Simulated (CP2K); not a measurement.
# PBE/TZV2P-MOLOPT-PBE-GTH (core potential) run of CH2I2 (SMILES ICI)

Aim: the vertical singlet–triplet gap of CH2I2 at PBE/TZV2P-MOLOPT-PBE-GTH (core potential), from 2 runs. 

Program for the calculation: CP2K 2026.2.

2 further runs of the same task are left out: 1 that didn't finish, 1 set aside as unsound or not needed.

## 1. The structure to begin with

CH2I2 has 5 atoms, charge 0, and is taken as a singlet. SMILES: `ICI`. Geometry: relaxed at PBE0-D4/def2-TZVP.

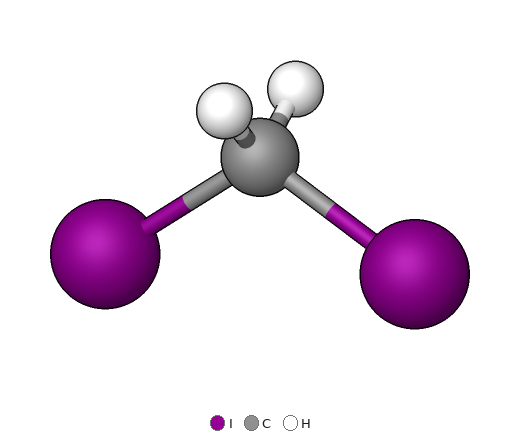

The structure, seen from a chosen angle (iodine purple, carbon grey, hydrogen white).

## 2. The energy at PBE/TZV2P-MOLOPT-PBE-GTH (core potential)

File qs.inp:

```
&GLOBAL
    PROJECT_NAME qs
    RUN_TYPE ENERGY
    PRINT_LEVEL MEDIUM
&END GLOBAL

&FORCE_EVAL
    METHOD QUICKSTEP
    &DFT
        BASIS_SET_FILE_NAME BASIS_MOLOPT_UZH
        POTENTIAL_FILE_NAME POTENTIAL_UZH
        CHARGE 0
        MULTIPLICITY 1
        ! Quickstep
        &QS
            METHOD GPW
            EPS_DEFAULT 1.0E-10
        &END QS
        &MGRID
            CUTOFF 400
            REL_CUTOFF 50
            NGRIDS 4
        &END MGRID
        &POISSON
            PERIODIC NONE
            POISSON_SOLVER MULTIPOLE
        &END POISSON
        &SCF
            SCF_GUESS ATOMIC
            EPS_SCF 1.0E-06
            MAX_SCF 150
            ADDED_MOS 10
            &DIAGONALIZATION
                ALGORITHM STANDARD
            &END DIAGONALIZATION
            &MIXING
                METHOD DIRECT_P_MIXING
                ALPHA 0.4
            &END MIXING
        &END SCF
        &XC
            &XC_FUNCTIONAL PBE
            &END XC_FUNCTIONAL
        &END XC
        ! extra output
        &PRINT
            &MOMENTS
                PERIODIC F
                REFERENCE COM
                MAX_MOMENT 1
            &END MOMENTS
            &MO ON
                ENERGIES T
                OCCUPATION_NUMBERS T
                NDIGITS 6
                &EACH
                    QS_SCF 0
                &END EACH
                ADD_LAST NUMERIC
            &END MO
            &HIRSHFELD OFF
            &END HIRSHFELD
        &END PRINT
    &END DFT
    ! structure
    &SUBSYS
        ! vacuum box
        &CELL
            ABC [angstrom] 9.6 9.1 9.6
            PERIODIC NONE
        &END CELL
        &COORD
            I     -0.649400    -0.998600     1.624400
            C     -0.133200     0.090700    -0.122200
            I      1.923900     0.045000    -0.642100
            H     -0.403500     1.126400     0.047700
            H     -0.688000    -0.337100    -0.949100
        &END COORD
        &TOPOLOGY
            &CENTER_COORDINATES
            &END CENTER_COORDINATES
        &END TOPOLOGY
        &KIND I
            BASIS_SET TZV2P-MOLOPT-PBE-GTH-q7
            POTENTIAL GTH-PBE-q7
        &END KIND
        &KIND C
            BASIS_SET TZV2P-MOLOPT-PBE-GTH-q4
            POTENTIAL GTH-PBE-q4
        &END KIND
        &KIND H
            BASIS_SET TZV2P-MOLOPT-PBE-GTH-q1
            POTENTIAL GTH-PBE-q1
        &END KIND
    &END SUBSYS
&END FORCE_EVAL
```

Command:

```console
$ OMP_NUM_THREADS=1 cp2k.psmp qs.inp > qs.out
```

Output:

```text
CP2K| version string:                                       CP2K version 2026.2
 CP2K| Input file name                                                    qs.inp

 GLOBAL| Basis set file name                                    BASIS_MOLOPT_UZH
 GLOBAL| Potential file name                                       POTENTIAL_UZH
 GLOBAL| Coordinate file name                                      __STD_INPUT__
 GLOBAL| Method name                                                        CP2K
 GLOBAL| Project name                                                         qs
 GLOBAL| Run type                                                         ENERGY
 GLOBAL| FFT library                                                       FFTW3
 GLOBAL| Diagonalization library                                       ScaLAPACK
 GLOBAL| Global print level                                               MEDIUM
 GLOBAL| Total number of message passing processes                             1
 GLOBAL| Number of threads for this process                                    1
 GLOBAL| CPU model name                                                  UNKNOWN

 CELL| Volume [angstrom^3]:                                           838.656000
 CELL| Vector a [angstrom]:       9.600     0.000     0.000   |a| =     9.600000
 CELL| Vector b [angstrom]:       0.000     9.100     0.000   |b| =     9.100000
 CELL| Vector c [angstrom]:       0.000     0.000     9.600   |c| =     9.600000
 CELL| Angle (b,c), alpha [degree]:                                    90.000000
 CELL| Angle (a,c), beta  [degree]:                                    90.000000
 CELL| Angle (a,b), gamma [degree]:                                    90.000000
 CELL| Numerically orthorhombic:                                             YES
 CELL| Periodicity                                                          NONE

 GENERATE|  Preliminary Number of Bonds generated:                             0
 GENERATE|  Achieved consistency in connectivity generation.

 PW_GRID| Information for grid number                                          1
 PW_GRID| Cutoff [a.u.]                                                     34.5
 PW_GRID| spherical cutoff:                                                   NO
 PW_GRID|   Bounds   1              0      49                Points:          50
 PW_GRID|   Bounds   2              0      49                Points:          50
 PW_GRID|   Bounds   3              0      49                Points:          50
 PW_GRID| Volume element (a.u.^3)  0.4528E-01     Volume (a.u.^3)      5659.5313
 PW_GRID| Grid span                                                    HALFSPACE

 DFT| Spin restricted Kohn-Sham (RKS) calculation                            RKS
 DFT| Multiplicity                                                             1
 DFT| Number of spin states                                                    1
 DFT| Charge                                                                   0
 DFT| Self-interaction correction (SIC)                                       NO
 DFT| Cutoffs: density                                              1.000000E-10
 DFT|          gradient                                             1.000000E-10
 DFT|          tau                                                  1.000000E-10
 DFT|          cutoff_smoothing_range                               0.000000E+00
 DFT| XC density smoothing                                                  NONE
 DFT| XC derivatives                                                          PW

 FUNCTIONAL| PBE:

 QS| Method:                                                                 GPW
 QS| Density plane wave grid type                        NON-SPHERICAL FULLSPACE
 QS| Number of grid levels:                                                    4
 QS| Density cutoff [a.u.]:                                                200.0
 QS| Multi grid cutoff [a.u.]: 1) grid level                               200.0
 QS|                           2) grid level                                66.7
 QS|                           3) grid level                                22.2
 QS|                           4) grid level                                 7.4
 QS| Grid level progression factor:                                          3.0
 QS| Relative density cutoff [a.u.]:                                        25.0
 QS| Interaction thresholds: eps_pgf_orb:                                1.0E-05
 QS|                         eps_filter_matrix:                          0.0E+00
 QS|                         eps_core_charge:                            1.0E-12
 QS|                         eps_rho_gspace:                             1.0E-10
 QS|                         eps_rho_rspace:                             1.0E-10
 QS|                         eps_gvg_rspace:                             1.0E-05
 QS|                         eps_ppl:                                    1.0E-02
 QS|                         eps_ppnl:                                   1.0E-07

 ATOMIC KIND INFORMATION

  1. Atomic kind: I                                     Number of atoms:       2

     Orbital Basis Set                                   TZV2P-MOLOPT-PBE-GTH-q7

       Number of orbital shell sets:                                           1
       Number of orbital shells:                                               9
       Number of primitive Cartesian functions:                                4
[... 128 lines left out ...]
  Step     Update method      Time    Convergence         Total energy    Change
  ------------------------------------------------------------------------------
  Decoupling Energy:                                               0.0006251200
     1 P_Mix/Diag. 0.40E+00    1.2     0.91353813       -29.6829326567 -2.97E+01
  Decoupling Energy:                                               0.0006350935
     2 P_Mix/Diag. 0.40E+00    1.2     0.54615026       -29.7185472672 -3.56E-02
  Decoupling Energy:                                               0.0002587350
     3 P_Mix/Diag. 0.40E+00    1.2     0.27338902       -29.7399441124 -2.14E-02
  Decoupling Energy:                                               0.0002517779
     4 P_Mix/Diag. 0.40E+00    1.2     0.19171960       -29.7527809355 -1.28E-02
  Decoupling Energy:                                               0.0001832476
     5 P_Mix/Diag. 0.40E+00    1.2     0.09754653       -29.7604649684 -7.68E-03
  Decoupling Energy:                                               0.0001762883
     6 DIIS/Diag.  0.63E-02    1.2     0.06410096       -29.7650647760 -4.60E-03
  Decoupling Energy:                                               0.0001473888
     7 DIIS/Diag.  0.23E-03    1.2     0.00133076       -29.7719487914 -6.88E-03
  Decoupling Energy:                                               0.0001477657
     8 DIIS/Diag.  0.21E-03    1.2     0.00042604       -29.7719488704 -7.89E-08
  Decoupling Energy:                                               0.0001477932
     9 DIIS/Diag.  0.68E-04    1.2     0.00007681       -29.7719489417 -7.13E-08
  Decoupling Energy:                                               0.0001476829
    10 DIIS/Diag.  0.87E-05    1.1     0.00000843       -29.7719489489 -7.21E-09
  Decoupling Energy:                                               0.0001477272
    11 DIIS/Diag.  0.75E-05    1.2     0.00000665       -29.7719489489 -3.35E-11
  Decoupling Energy:                                               0.0001477044
    12 DIIS/Diag.  0.28E-05    1.2     0.00000253       -29.7719489490 -5.25E-11
  Decoupling Energy:                                               0.0001477067
    13 DIIS/Diag.  0.84E-06    1.2     0.00000040       -29.7719489490 -5.35E-12

  *** SCF run converged in    13 steps ***

  Electronic density on regular grids:        -20.0000000000        0.0000000000
  Core density on regular grids:               19.9999999964       -0.0000000036
  Total charge density on r-space grids:       -0.0000000036
  Total charge density g-space grids:          -0.0000000036

  Overlap energy of the core charge distribution:               0.00000077231167
  Self energy of the core charge distribution:                -65.51088883929737
  Core Hamiltonian energy:                                     14.95587989088239
  Hartree energy:                                              27.70402058721804
  Exchange-correlation energy:                                 -6.92096136011436

  Total energy:                                               -29.77194894899964

 MO| EIGENVALUES AND OCCUPATION NUMBERS
 MO|
 MO|  Index      Eigenvalue [a.u.]        Eigenvalue [eV]             Occupation
 MO|      1              -0.719468             -19.577730               2.000000
 MO|      2              -0.634494             -17.265465               2.000000
 MO|      3              -0.568744             -15.476311               2.000000
[... 16 lines of this table left out ...]
 MO|     20               0.123701               3.366063               0.000000
 MO| Sum:                                                              20.000000
 MO| E(Fermi):           -0.225413 a.u.         -6.133792 eV
 MO| Band gap:            0.130771 a.u.          3.558472 eV

 !-----------------------------------------------------------------------------!
                     Mulliken Population Analysis

 #  Atom  Element  Kind  Atomic population                           Net charge
       1     I        1          7.020376                             -0.020376
       2     C        2          4.071286                             -0.071286
       3     I        1          7.017042                             -0.017042
       4     H        3          0.945143                              0.054857
       5     H        3          0.946153                              0.053847
 # Total charge                             20.000000                 -0.000000

 !-----------------------------------------------------------------------------!

 ELECTRIC/MAGNETIC MOMENTS
  Reference Point [Bohr]              9.02504166      7.63696486      9.29538580
  Charges
    Electronic=    -20.00000000    Core=    20.00000000    Total=     0.00000000
  Dipoles are based on the traditional operator.
  Dipole moment [Debye]
    X= -0.8074590E+00 Y=  0.6450136E+00 Z= -0.6672451E+00  Total=      1.2301417

 ENERGY| Total FORCE_EVAL ( QS ) energy [hartree]            -29.771948948999636

 MEMORY| Estimated peak process memory [MiB]                                 743

 -------------------------------------------------------------------------------
 ----                             MULTIGRID INFO                            ----
 -------------------------------------------------------------------------------
 count for grid        1:          17013          cutoff [a.u.]          200.00
 count for grid        2:          20238          cutoff [a.u.]           66.67
 count for grid        3:           8972          cutoff [a.u.]           22.22
 count for grid        4:           3822          cutoff [a.u.]            7.41
 total gridlevel count  :          50045

 -------------------------------------------------------------------------------
 -                                                                             -
 -                                T I M I N G                                  -
 -                                                                             -
 -------------------------------------------------------------------------------
 SUBROUTINE                       CALLS  ASD         SELF TIME        TOTAL TIME
                                MAXIMUM       AVERAGE  MAXIMUM  AVERAGE  MAXIMUM
 CP2K                                 1  1.0    0.077    0.077   16.734   16.734
 qs_energies                          1  2.0    0.000    0.000   16.257   16.257
 scf_env_do_scf                       1  3.0    0.000    0.000   15.893   15.893
 scf_env_do_scf_inner_loop           13  4.0    0.001    0.001   15.893   15.893
 qs_ks_update_qs_env                 13  5.0    0.000    0.000   13.809   13.809
 rebuild_ks_matrix                   13  6.0    0.000    0.000   13.808   13.808
 qs_ks_build_kohn_sham_matrix        13  7.0    0.002    0.002   13.808   13.808
 qs_vxc_create                       13  8.0    0.000    0.000   11.093   11.093
 xc_vxc_pw_create                    13  9.0    0.115    0.115   11.093   11.093
 fft_wrap_pw1pw2                    227 10.3    0.004    0.004    8.147    8.147
 fft_wrap_pw1pw2_200                146 11.7    0.063    0.063    7.855    7.855
 xc_rho_set_and_dset_create          13 10.0    0.079    0.079    7.347    7.347
 xc_functional_eval                  13 11.0    0.000    0.000    5.521    5.521
 pbe_lda_eval                        13 12.0    5.521    5.521    5.521    5.521
 xc_pw_derive                        78 11.0    0.001    0.001    4.697    4.697
 -------------------------------------------------------------------------------

 -------------------------------------------------------------------------------
```

Run time: 17 s. Hardware: 1 thread of Arm Neoverse V1, shared host; peak memory 0.72 GiB.

[end of part 1 of 2]
